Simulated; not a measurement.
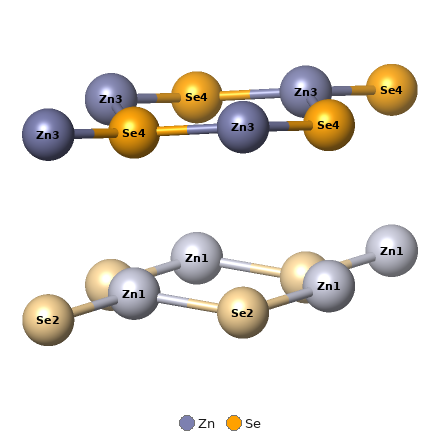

The system is a bilayer of two ZnSe sheets of the honeycomb type, the upper one turned by 180 degrees about the normal (4 atoms in the cell); the picture shows the reference structure; the lower layer is drawn fainter. 
- The upper layer of a bilayer is slid along a line and lifted, both layers rigid.
- First axis: slide of the upper layer along the long diagonal of the hexagonal surface cell, from Se4 above Zn1. Second axis: distance between the facing planes of atoms.
- The scan uses a 9 × 6 grid.
- Points are written as (first, second).
- Energies: meV/Å², counted from the lowest grid point.
- These are results of DFT PBE+D3(BJ), scalar-relativistic, plane waves, PAW, not measurements. Settings: cutoff 420 eV, k-mesh 9×9×1, gaussian smearing 0.05 eV, no spin polarisation.

Its coordinates:

```xyz
4
Lattice="4.0654 0.0000 0.0000 -2.0327 3.5207 0.0000 0.0000 0.0000 18.0125" Properties=species:S:1:pos:R:3 pbc="T T T"
Zn    0.0000    2.3472    4.7562
Se    2.0327    1.1736    4.5000
Zn    2.0327    1.1736    8.3625
Se    0.0000    2.3472    8.1062
```

Range: slide of the upper layer along the long diagonal of the hexagonal surface cell from 0.00 to 6.26 Å; distance between the facing planes of atoms from 3.35 to 5.15 Å.

What landscape does the calculation give?

The lowest grid point is at (0.00 Å, 3.35 Å). It lies at the edge of the scanned range, so the true minimum may lie outside. The highest grid point, (2.35 Å, 3.35 Å), lies 18.8 meV/Å² above the lowest.

| second ↓, first → | 0.00 | 0.78 | 1.56 | 2.35 | 3.13 | 3.91 | 4.69 | 5.48 | 6.26 |
| --- | --- | --- | --- | --- | --- | --- | --- | --- | --- |
| 5.15 | 17.7 | 17.8 | 18.0 | 18.1 | 18.0 | 18.0 | 18.0 | 18.0 | 17.8 |
| 4.55 | 14.1 | 14.5 | 15.2 | 15.5 | 15.3 | 15.1 | 15.1 | 14.9 | 14.4 |
| 4.15 | 10.4 | 11.3 | 13.0 | 13.8 | 13.2 | 12.5 | 12.4 | 12.1 | 11.1 |
| 3.87 | 7.2 | 8.6 | 11.7 | 13.2 | 12.1 | 10.7 | 10.4 | 10.0 | 8.3 |
| 3.62 | 3.8 | 6.2 | 11.5 | 14.2 | 12.2 | 9.4 | 8.7 | 8.2 | 5.6 |
| 3.35 | 0.0 | 4.2 | 13.7 | 18.8 | 14.7 | 9.2 | 7.8 | 7.0 | 3.0 |

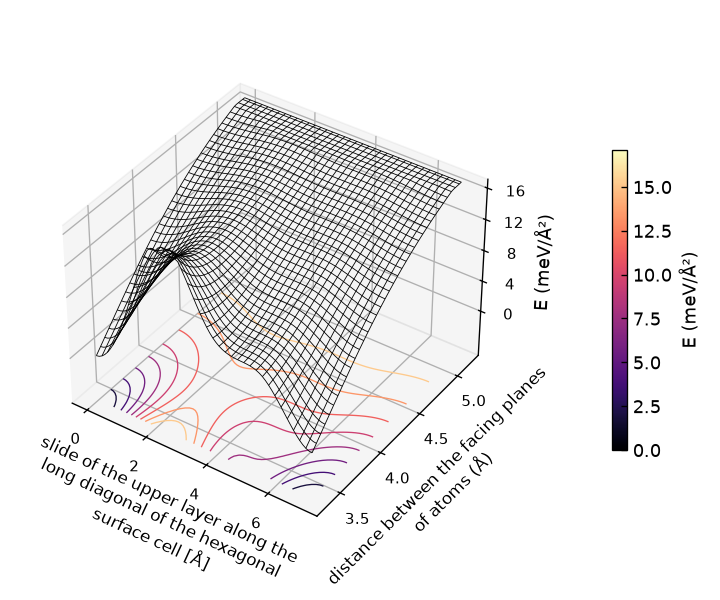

The picture shows a relief with its contours projected below, the highest walls cut off. Between grid points the surface is interpolated.

The whole map (54 points run) took 19 min on 1 thread of Arm Neoverse V2, with other jobs on the host.

PAW datasets: the set soft_1.
